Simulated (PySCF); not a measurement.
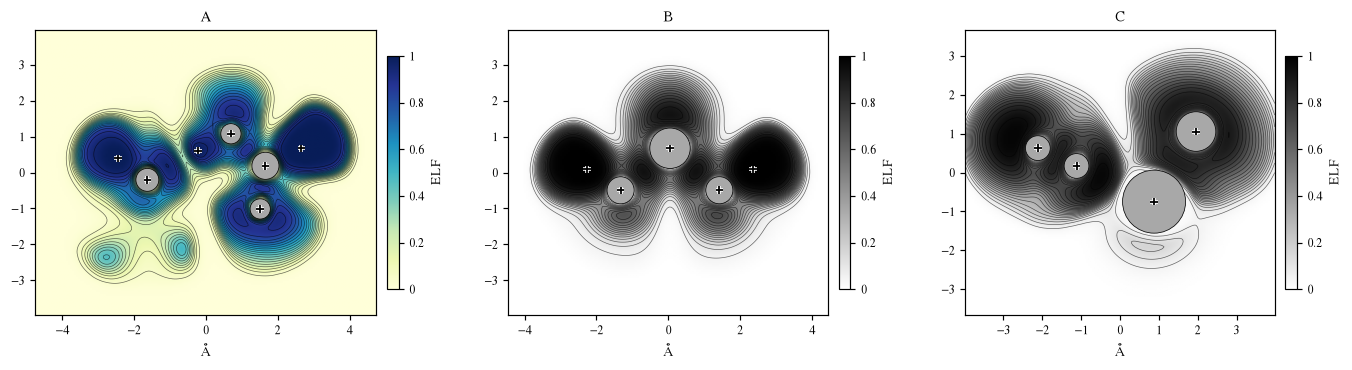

The electron localisation function of 3 systems, each on a plane through atoms (crosses mark nuclei in the plane; grey discs cover the cores).

Theory: wB97M-D3(BJ)/def2-SVPD, SCF density, gas phase (PySCF).

System 1: AlCl₃N₂, the plane of atoms Cl3, Al2 and N6. Geometry: PBE0-D3(BJ)/def2-SVPD.

```xyz
6

Cl    1.6332    0.8405    0.0639
Al   -0.3392    0.1198   -0.0324
Cl   -1.3430   -0.3268    1.7596
Cl   -1.0139   -0.7559   -1.8209
N    -1.7730    3.0424   -0.5212
N    -1.2914    2.0722   -0.3562
```

System 2: CH₂O₂···CH₅N (SMILES O=CO.CN), the plane of atoms O3, C2 and H5. Geometry: PBE0-D3(BJ)/def2-SVPD.

```tsv
atom	x (Å)	y (Å)	z (Å)
O	0.8292	-0.6848	-0.0900
C	-0.2617	-0.0806	0.3148
O	-0.5576	1.0712	0.0976
H	1.4197	-0.0279	-0.6164
H	-0.9092	-0.7660	0.8996
C	1.4417	1.6784	-2.4536
N	2.2992	1.0689	-1.4398
H	1.9162	2.5217	-2.9792
H	0.5223	2.0262	-1.9665
H	1.1619	0.9186	-3.1948
H	3.1522	0.6940	-1.8450
H	2.5767	1.7549	-0.7426
```

System 3: FH₃Si···C₂H₆S (SMILES F[SiH3].CSC), the plane of atoms S7, C8 and H12. Geometry: PBE0-D3(BJ)/def2-SVPD.

```
atom    x (Å)    y (Å)    z (Å)
  Si   0.1895  -0.2731  -0.5764
   F   0.8390   0.8112   0.4835
   H  -0.6283   0.4516  -1.5808
   H  -0.6791  -1.1501   0.2612
   H   1.2831  -1.0759  -1.1808
   C   1.7617   3.2766  -1.4967
   S   2.2755   1.7486  -2.3069
   C   3.6399   1.2901  -1.2188
   H   2.5797   4.0109  -1.4914
   H   0.9221   3.6888  -2.0710
   H   1.4319   3.0747  -0.4685
   H   4.0263   0.3227  -1.5647
   H   3.2865   1.1860  -0.1836
   H   4.4484   2.0330  -1.2659
```

### Which map belongs to which system?

Panel A is system 2, CH₂O₂···CH₅N: the plane holds O, C, H and N. N7···H4 (1.63 Å): the ELF dips to about 0.30 between them (by its geometry a hydrogen bond between the two molecules, with no shared pair). Panel B is system 3, FH₃Si···C₂H₆S: the plane holds C, S and H. C–S (1.80 Å): the ELF peaks at about 0.95 between the atoms (localised, covalent bonding). Panel C is system 1, AlCl₃N₂: the plane holds Al, Cl and N. N–N (1.10 Å): the ELF peaks at about 0.90 between the atoms; a multiple bond.

Run times: 3 timed runs behind this (inputs of 6 to 14 atoms) took 25 to 86 s of wall time each, on one thread of various AMD EPYC and Intel Xeon processors. The hosts were shared with other jobs, which can slow a run.
